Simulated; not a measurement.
## Molecular dynamics, with input and output: CH8GeOS (part 1 of 3)

The run: molecular dynamics of CH8GeOS. Method and program: RKS PBE-D4/def2-SVP.

It belongs to a series of runs on one base structure; here: dynamics from the highest image of the converged band. Figures and captions count atoms from 1; the log counts them from 0 in places.

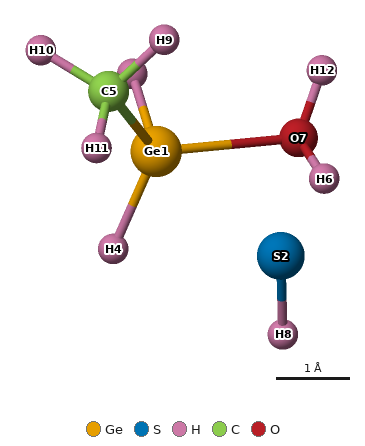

The input geometry (ball-and-stick view, seen at a tilt; atoms are numbered from 1 in the order of the input). Sticks mark near contacts. Bond lengths as drawn: C–Ge 1.96 Å, C–H 1.11 Å, Ge–H 1.55 to 1.58 Å, Ge–O 2.06 Å, H–O 0.98 to 1.10 Å and H–S 1.36 Å.

Input:
```yaml
crystal:
  periodic: [false, false, false]
  atoms:
    - { symbol: Ge, position_ang: [-0.756855, -0.221498, -0.111968] }
    - { symbol: S, position_ang: [1.633249, -0.899464, 1.061695] }
    - { symbol: H, position_ang: [-1.705633, 0.013008, -1.35256] }
    - { symbol: H, position_ang: [-1.446733, -1.30627, 0.747616] }
    - { symbol: C, position_ang: [-0.446131, 1.580087, 0.60168] }
    - { symbol: H, position_ang: [1.3354, -1.107013, -0.710707] }
    - { symbol: O, position_ang: [0.525819, -1.100818, -1.459251] }
    - { symbol: H, position_ang: [1.265801, -2.192561, 1.282768] }
    - { symbol: H, position_ang: [0.356354, 2.071152, 0.016047] }
    - { symbol: H, position_ang: [-1.372836, 2.18055, 0.50134] }
    - { symbol: H, position_ang: [-0.119491, 1.516179, 1.655607] }
    - { symbol: H, position_ang: [0.731156, -0.533253, -2.232268] }
basis:
  gaussian: { orbitals: def2-SVP }
hamiltonian:
  xc: pbe
  dispersion: d4
md:
  timestep: 0.5
  n_steps: 200
  ensemble: nve
  temperature: 300.0
  initial_velocities: maxwell_boltzmann
  seed: 11917
```

Hardware: 2 threads of Arm Neoverse V1, 24 GiB of memory available, shared host.

Launched with:
```bash
dft run input.yaml --threads 2 --pin off --max-ram 3072MiB --backend cpu --events-out ev --progress --plain --runs-dir out
```

The program's output:
```
Engine: dft, aarch64-unknown-linux-gnu
Functional definition: PBE
  parameter kappa = 0.804
  parameter beta = 0.06672455060314922
  exchange = pbe_x(kappa = kappa, mu = beta*pi^2/3)
  correlation = pbe_c(beta = beta)
1321 factors; their error is unknown
mean field evaluation 1: about -70527.2772 eV, gradient 7.1e1 eV
mean field evaluation 2: about -70503.5882 eV, gradient 1.2e2 eV
mean field evaluation 4: about -70537.4697 eV, gradient 9.5e0 eV
mean field evaluation 8: about -70537.7014 eV, gradient 2.2e-1 eV
mean field evaluation 16: about -70537.6331 eV, gradient 2.9e-4 eV
mean field -70537.63308050 eV, -2592.2102035835 hartree, gradient 2.9e-5 eV, S^2 0.000000; 0 other end points of the search recorded, 0 dependent functions left out
the calculation of the forces begins
reference -70537.63311672 eV, -2592.2102049144 hartree; 35, 35 occupied and 83, 83 virtual orbitals, 1321 factors
md step     0: t =     0.00 fs  T =   300.0 K  F+E_penalty+E_count = -70537.88419233 eV  E_kin = 0.387780 eV  conserved = -70537.49641234 eV  (29 SCF iters)
these checks for a lower state are left out or cut short: starts, cluster_reference, orbital_swaps, neighbouring_geometries, increment
1321 factors; their error is unknown
mean field -70537.62358030 eV, -2592.2098544577 hartree, gradient 1.7e-5 eV, S^2 0.000000; 0 other end points of the search recorded, 0 dependent functions left out
the calculation of the forces begins
reference -70537.62361661 eV, -2592.2098557921 hartree; 35, 35 occupied and 83, 83 virtual orbitals, 1321 factors
md step     1: t =     0.50 fs  T =   292.8 K  F+E_penalty+E_count = -70537.87474772 eV  E_kin = 0.378449 eV  conserved = -70537.49629900 eV  (29 SCF iters)
[... from here on the SCF iterations and repeated set-up lines of each step are left out, up to the last step ...]
md step     2: t =     1.00 fs  T =   273.3 K  F+E_penalty+E_count = -70537.84924362 eV  E_kin = 0.353323 eV  conserved = -70537.49592109 eV  (29 SCF iters)
md step     3: t =     1.50 fs  T =   246.3 K  F+E_penalty+E_count = -70537.81370588 eV  E_kin = 0.318341 eV  conserved = -70537.49536464 eV  (29 SCF iters)
md step     4: t =     2.00 fs  T =   218.2 K  F+E_penalty+E_count = -70537.77684553 eV  E_kin = 0.282036 eV  conserved = -70537.49480910 eV  (30 SCF iters)
md step     5: t =     2.50 fs  T =   195.6 K  F+E_penalty+E_count = -70537.74727945 eV  E_kin = 0.252822 eV  conserved = -70537.49445720 eV  (29 SCF iters)
md step     6: t =     3.00 fs  T =   182.6 K  F+E_penalty+E_count = -70537.73045512 eV  E_kin = 0.236026 eV  conserved = -70537.49442930 eV  (29 SCF iters)
md step     7: t =     3.50 fs  T =   179.6 K  F+E_penalty+E_count = -70537.72683442 eV  E_kin = 0.232137 eV  conserved = -70537.49469704 eV  (30 SCF iters)
md step     8: t =     4.00 fs  T =   183.5 K  F+E_penalty+E_count = -70537.73229884 eV  E_kin = 0.237189 eV  conserved = -70537.49511029 eV  (31 SCF iters)
md step     9: t =     4.50 fs  T =   189.5 K  F+E_penalty+E_count = -70537.74039642 eV  E_kin = 0.244907 eV  conserved = -70537.49548987 eV  (31 SCF iters)
md step    10: t =     5.00 fs  T =   192.9 K  F+E_penalty+E_count = -70537.74507936 eV  E_kin = 0.249367 eV  conserved = -70537.49571230 eV  (31 SCF iters)
md step    11: t =     5.50 fs  T =   191.0 K  F+E_penalty+E_count = -70537.74265481 eV  E_kin = 0.246914 eV  conserved = -70537.49574064 eV  (31 SCF iters)
md step    12: t =     6.00 fs  T =   183.2 K  F+E_penalty+E_count = -70537.73244083 eV  E_kin = 0.236834 eV  conserved = -70537.49560638 eV  (31 SCF iters)
md step    13: t =     6.50 fs  T =   170.9 K  F+E_penalty+E_count = -70537.71634441 eV  E_kin = 0.220969 eV  conserved = -70537.49537523 eV  (31 SCF iters)
md step    14: t =     7.00 fs  T =   156.9 K  F+E_penalty+E_count = -70537.69786768 eV  E_kin = 0.202750 eV  conserved = -70537.49511796 eV  (30 SCF iters)
md step    15: t =     7.50 fs  T =   144.0 K  F+E_penalty+E_count = -70537.68099339 eV  E_kin = 0.186099 eV  conserved = -70537.49489444 eV  (31 SCF iters)
md step    16: t =     8.00 fs  T =   135.0 K  F+E_penalty+E_count = -70537.66921704 eV  E_kin = 0.174469 eV  conserved = -70537.49474827 eV  (30 SCF iters)
md step    17: t =     8.50 fs  T =   131.6 K  F+E_penalty+E_count = -70537.66483382 eV  E_kin = 0.170129 eV  conserved = -70537.49470450 eV  (31 SCF iters)
md step    18: t =     9.00 fs  T =   134.4 K  F+E_penalty+E_count = -70537.66851296 eV  E_kin = 0.173741 eV  conserved = -70537.49477219 eV  (31 SCF iters)
md step    19: t =     9.50 fs  T =   142.5 K  F+E_penalty+E_count = -70537.67915725 eV  E_kin = 0.184215 eV  conserved = -70537.49494216 eV  (30 SCF iters)
md step    20: t =    10.00 fs  T =   153.9 K  F+E_penalty+E_count = -70537.69407062 eV  E_kin = 0.198887 eV  conserved = -70537.49518391 eV  (31 SCF iters)
md step    21: t =    10.50 fs  T =   165.6 K  F+E_penalty+E_count = -70537.70946785 eV  E_kin = 0.214023 eV  conserved = -70537.49544465 eV  (30 SCF iters)
md step    22: t =    11.00 fs  T =   174.6 K  F+E_penalty+E_count = -70537.72133601 eV  E_kin = 0.225682 eV  conserved = -70537.49565406 eV  (30 SCF iters)
md step    23: t =    11.50 fs  T =   178.6 K  F+E_penalty+E_count = -70537.72655554 eV  E_kin = 0.230819 eV  conserved = -70537.49573661 eV  (30 SCF iters)
md step    24: t =    12.00 fs  T =   176.7 K  F+E_penalty+E_count = -70537.72402091 eV  E_kin = 0.228372 eV  conserved = -70537.49564920 eV  (31 SCF iters)
md step    25: t =    12.50 fs  T =   170.1 K  F+E_penalty+E_count = -70537.71526279 eV  E_kin = 0.219851 eV  conserved = -70537.49541151 eV  (31 SCF iters)
md step    26: t =    13.00 fs  T =   161.7 K  F+E_penalty+E_count = -70537.70408598 eV  E_kin = 0.208969 eV  conserved = -70537.49511726 eV  (31 SCF iters)
md step    27: t =    13.50 fs  T =   154.9 K  F+E_penalty+E_count = -70537.69509220 eV  E_kin = 0.200189 eV  conserved = -70537.49490271 eV  (31 SCF iters)
md step    28: t =    14.00 fs  T =   152.2 K  F+E_penalty+E_count = -70537.69164127 eV  E_kin = 0.196776 eV  conserved = -70537.49486554 eV  (31 SCF iters)
md step    29: t =    14.50 fs  T =   154.2 K  F+E_penalty+E_count = -70537.69436706 eV  E_kin = 0.199357 eV  conserved = -70537.49501022 eV  (30 SCF iters)
md step    30: t =    15.00 fs  T =   159.2 K  F+E_penalty+E_count = -70537.70108487 eV  E_kin = 0.205831 eV  conserved = -70537.49525378 eV  (31 SCF iters)
md step    31: t =    15.50 fs  T =   164.4 K  F+E_penalty+E_count = -70537.70801816 eV  E_kin = 0.212533 eV  conserved = -70537.49548563 eV  (31 SCF iters)
md step    32: t =    16.00 fs  T =   167.0 K  F+E_penalty+E_count = -70537.71148240 eV  E_kin = 0.215855 eV  conserved = -70537.49562695 eV  (31 SCF iters)
md step    33: t =    16.50 fs  T =   165.2 K  F+E_penalty+E_count = -70537.70914483 eV  E_kin = 0.213496 eV  conserved = -70537.49564870 eV  (30 SCF iters)
md step    34: t =    17.00 fs  T =   158.6 K  F+E_penalty+E_count = -70537.70053077 eV  E_kin = 0.204970 eV  conserved = -70537.49556063 eV  (30 SCF iters)
md step    35: t =    17.50 fs  T =   148.2 K  F+E_penalty+E_count = -70537.68691821 eV  E_kin = 0.191526 eV  conserved = -70537.49539188 eV  (30 SCF iters)
md step    36: t =    18.00 fs  T =   135.9 K  F+E_penalty+E_count = -70537.67089225 eV  E_kin = 0.175712 eV  conserved = -70537.49518038 eV  (30 SCF iters)
md step    37: t =    18.50 fs  T =   124.4 K  F+E_penalty+E_count = -70537.65573006 eV  E_kin = 0.160759 eV  conserved = -70537.49497064 eV  (30 SCF iters)
md step    38: t =    19.00 fs  T =   116.0 K  F+E_penalty+E_count = -70537.64468798 eV  E_kin = 0.149880 eV  conserved = -70537.49480820 eV  (30 SCF iters)
md step    39: t =    19.50 fs  T =   112.6 K  F+E_penalty+E_count = -70537.64027121 eV  E_kin = 0.145538 eV  conserved = -70537.49473325 eV  (29 SCF iters)
md step    40: t =    20.00 fs  T =   115.1 K  F+E_penalty+E_count = -70537.64360303 eV  E_kin = 0.148832 eV  conserved = -70537.49477074 eV  (30 SCF iters)
md step    41: t =    20.50 fs  T =   123.1 K  F+E_penalty+E_count = -70537.65404635 eV  E_kin = 0.159125 eV  conserved = -70537.49492130 eV  (30 SCF iters)
md step    42: t =    21.00 fs  T =   134.7 K  F+E_penalty+E_count = -70537.66921482 eV  E_kin = 0.174059 eV  conserved = -70537.49515575 eV  (30 SCF iters)
md step    43: t =    21.50 fs  T =   147.0 K  F+E_penalty+E_count = -70537.68545426 eV  E_kin = 0.190039 eV  conserved = -70537.49541553 eV  (30 SCF iters)
md step    44: t =    22.00 fs  T =   157.2 K  F+E_penalty+E_count = -70537.69877885 eV  E_kin = 0.203157 eV  conserved = -70537.49562139 eV  (30 SCF iters)
md step    45: t =    22.50 fs  T =   162.8 K  F+E_penalty+E_count = -70537.70610369 eV  E_kin = 0.210409 eV  conserved = -70537.49569513 eV  (30 SCF iters)
md step    46: t =    23.00 fs  T =   163.1 K  F+E_penalty+E_count = -70537.70642004 eV  E_kin = 0.210824 eV  conserved = -70537.49559585 eV  (30 SCF iters)
md step    47: t =    23.50 fs  T =   159.4 K  F+E_penalty+E_count = -70537.70137173 eV  E_kin = 0.206018 eV  conserved = -70537.49535421 eV  (30 SCF iters)
md step    48: t =    24.00 fs  T =   154.4 K  F+E_penalty+E_count = -70537.69472285 eV  E_kin = 0.199641 eV  conserved = -70537.49508212 eV  (30 SCF iters)
md step    49: t =    24.50 fs  T =   151.4 K  F+E_penalty+E_count = -70537.69063909 eV  E_kin = 0.195714 eV  conserved = -70537.49492516 eV  (30 SCF iters)
md step    50: t =    25.00 fs  T =   152.0 K  F+E_penalty+E_count = -70537.69151188 eV  E_kin = 0.196537 eV  conserved = -70537.49497446 eV  (30 SCF iters)
md step    51: t =    25.50 fs  T =   155.8 K  F+E_penalty+E_count = -70537.69661473 eV  E_kin = 0.201412 eV  conserved = -70537.49520228 eV  (30 SCF iters)
md step    52: t =    26.00 fs  T =   160.2 K  F+E_penalty+E_count = -70537.70252368 eV  E_kin = 0.207046 eV  conserved = -70537.49547721 eV  (30 SCF iters)
md step    53: t =    26.50 fs  T =   162.0 K  F+E_penalty+E_count = -70537.70506672 eV  E_kin = 0.209416 eV  conserved = -70537.49565108 eV  (30 SCF iters)
md step    54: t =    27.00 fs  T =   159.3 K  F+E_penalty+E_count = -70537.70155423 eV  E_kin = 0.205912 eV  conserved = -70537.49564232 eV  (30 SCF iters)
md step    55: t =    27.50 fs  T =   152.1 K  F+E_penalty+E_count = -70537.69204059 eV  E_kin = 0.196575 eV  conserved = -70537.49546594 eV  (30 SCF iters)
md step    56: t =    28.00 fs  T =   142.3 K  F+E_penalty+E_count = -70537.67915151 eV  E_kin = 0.183947 eV  conserved = -70537.49520496 eV  (30 SCF iters)
md step    57: t =    28.50 fs  T =   133.0 K  F+E_penalty+E_count = -70537.66686062 eV  E_kin = 0.171902 eV  conserved = -70537.49495902 eV  (30 SCF iters)
md step    58: t =    29.00 fs  T =   127.0 K  F+E_penalty+E_count = -70537.65897219 eV  E_kin = 0.164170 eV  conserved = -70537.49480211 eV  (30 SCF iters)
md step    59: t =    29.50 fs  T =   126.3 K  F+E_penalty+E_count = -70537.65795896 eV  E_kin = 0.163195 eV  conserved = -70537.49476411 eV  (29 SCF iters)
md step    60: t =    30.00 fs  T =   131.2 K  F+E_penalty+E_count = -70537.66445203 eV  E_kin = 0.169615 eV  conserved = -70537.49483751 eV  (30 SCF iters)
md step    61: t =    30.50 fs  T =   141.1 K  F+E_penalty+E_count = -70537.67732017 eV  E_kin = 0.182327 eV  conserved = -70537.49499303 eV  (30 SCF iters)
md step    62: t =    31.00 fs  T =   153.9 K  F+E_penalty+E_count = -70537.69409712 eV  E_kin = 0.198900 eV  conserved = -70537.49519684 eV  (30 SCF iters)
md step    63: t =    31.50 fs  T =   167.2 K  F+E_penalty+E_count = -70537.71151701 eV  E_kin = 0.216099 eV  conserved = -70537.49541823 eV  (30 SCF iters)
md step    64: t =    32.00 fs  T =   178.3 K  F+E_penalty+E_count = -70537.72605159 eV  E_kin = 0.230429 eV  conserved = -70537.49562267 eV  (30 SCF iters)
md step    65: t =    32.50 fs  T =   184.7 K  F+E_penalty+E_count = -70537.73449910 eV  E_kin = 0.238731 eV  conserved = -70537.49576774 eV  (30 SCF iters)
md step    66: t =    33.00 fs  T =   184.8 K  F+E_penalty+E_count = -70537.73469657 eV  E_kin = 0.238897 eV  conserved = -70537.49579949 eV  (30 SCF iters)
md step    67: t =    33.50 fs  T =   178.5 K  F+E_penalty+E_count = -70537.72635362 eV  E_kin = 0.230684 eV  conserved = -70537.49566972 eV  (30 SCF iters)
md step    68: t =    34.00 fs  T =   167.4 K  F+E_penalty+E_count = -70537.71175882 eV  E_kin = 0.216393 eV  conserved = -70537.49536618 eV  (30 SCF iters)
md step    69: t =    34.50 fs  T =   155.5 K  F+E_penalty+E_count = -70537.69588381 eV  E_kin = 0.200936 eV  conserved = -70537.49494771 eV  (30 SCF iters)
md step    70: t =    35.00 fs  T =   147.6 K  F+E_penalty+E_count = -70537.68538338 eV  E_kin = 0.190830 eV  conserved = -70537.49455312 eV  (30 SCF iters)
md step    71: t =    35.50 fs  T =   148.6 K  F+E_penalty+E_count = -70537.68642789 eV  E_kin = 0.192075 eV  conserved = -70537.49435248 eV  (30 SCF iters)
md step    72: t =    36.00 fs  T =   160.7 K  F+E_penalty+E_count = -70537.70213370 eV  E_kin = 0.207682 eV  conserved = -70537.49445180 eV  (30 SCF iters)
md step    73: t =    36.50 fs  T =   182.7 K  F+E_penalty+E_count = -70537.73096571 eV  E_kin = 0.236138 eV  conserved = -70537.49482732 eV  (29 SCF iters)
md step    74: t =    37.00 fs  T =   210.3 K  F+E_penalty+E_count = -70537.76711203 eV  E_kin = 0.271777 eV  conserved = -70537.49533496 eV  (30 SCF iters)
md step    75: t =    37.50 fs  T =   237.4 K  F+E_penalty+E_count = -70537.80266524 eV  E_kin = 0.306871 eV  conserved = -70537.49579416 eV  (29 SCF iters)
md step    76: t =    38.00 fs  T =   258.6 K  F+E_penalty+E_count = -70537.83039578 eV  E_kin = 0.334324 eV  conserved = -70537.49607130 eV  (29 SCF iters)
md step    77: t =    38.50 fs  T =   270.6 K  F+E_penalty+E_count = -70537.84585311 eV  E_kin = 0.349735 eV  conserved = -70537.49611781 eV  (29 SCF iters)
md step    78: t =    39.00 fs  T =   272.5 K  F+E_penalty+E_count = -70537.84820641 eV  E_kin = 0.352251 eV  conserved = -70537.49595577 eV  (29 SCF iters)
md step    79: t =    39.50 fs  T =   266.4 K  F+E_penalty+E_count = -70537.83995809 eV  E_kin = 0.344308 eV  conserved = -70537.49564993 eV  (28 SCF iters)
md step    80: t =    40.00 fs  T =   255.8 K  F+E_penalty+E_count = -70537.82594050 eV  E_kin = 0.330656 eV  conserved = -70537.49528423 eV  (29 SCF iters)
md step    81: t =    40.50 fs  T =   245.3 K  F+E_penalty+E_count = -70537.81197559 eV  E_kin = 0.317030 eV  conserved = -70537.49494544 eV  (29 SCF iters)
md step    82: t =    41.00 fs  T =   238.9 K  F+E_penalty+E_count = -70537.80347840 eV  E_kin = 0.308769 eV  conserved = -70537.49470901 eV  (29 SCF iters)
md step    83: t =    41.50 fs  T =   239.5 K  F+E_penalty+E_count = -70537.80424685 eV  E_kin = 0.309623 eV  conserved = -70537.49462432 eV  (29 SCF iters)
md step    84: t =    42.00 fs  T =   248.3 K  F+E_penalty+E_count = -70537.81567023 eV  E_kin = 0.320965 eV  conserved = -70537.49470501 eV  (29 SCF iters)
md step    85: t =    42.50 fs  T =   264.3 K  F+E_penalty+E_count = -70537.83651436 eV  E_kin = 0.341587 eV  conserved = -70537.49492746 eV  (30 SCF iters)
md step    86: t =    43.00 fs  T =   284.8 K  F+E_penalty+E_count = -70537.86330522 eV  E_kin = 0.368070 eV  conserved = -70537.49523492 eV  (30 SCF iters)
md step    87: t =    43.50 fs  T =   306.1 K  F+E_penalty+E_count = -70537.89121658 eV  E_kin = 0.395663 eV  conserved = -70537.49555350 eV  (30 SCF iters)
md step    88: t =    44.00 fs  T =   324.5 K  F+E_penalty+E_count = -70537.91527502 eV  E_kin = 0.419475 eV  conserved = -70537.49579957 eV  (30 SCF iters)
md step    89: t =    44.50 fs  T =   337.2 K  F+E_penalty+E_count = -70537.93169707 eV  E_kin = 0.435800 eV  conserved = -70537.49589663 eV  (30 SCF iters, 3 dispersion substeps)
md step    90: t =    45.00 fs  T =   342.9 K  F+E_penalty+E_count = -70537.93906973 eV  E_kin = 0.443268 eV  conserved = -70537.49580190 eV  (30 SCF iters, 3 dispersion substeps)
md step    91: t =    45.50 fs  T =   343.0 K  F+E_penalty+E_count = -70537.93895587 eV  E_kin = 0.443414 eV  conserved = -70537.49554195 eV  (30 SCF iters, 3 dispersion substeps)
md step    92: t =    46.00 fs  T =   340.6 K  F+E_penalty+E_count = -70537.93545249 eV  E_kin = 0.440235 eV  conserved = -70537.49521754 eV  (30 SCF iters, 3 dispersion substeps)
```

Time and hardware: the PBE-D4/def2-SVP dynamics run behind this (12 atoms in its input) took 8 min on 2 threads of Arm Neoverse V1. The machine was shared with other jobs. The program was a development build.
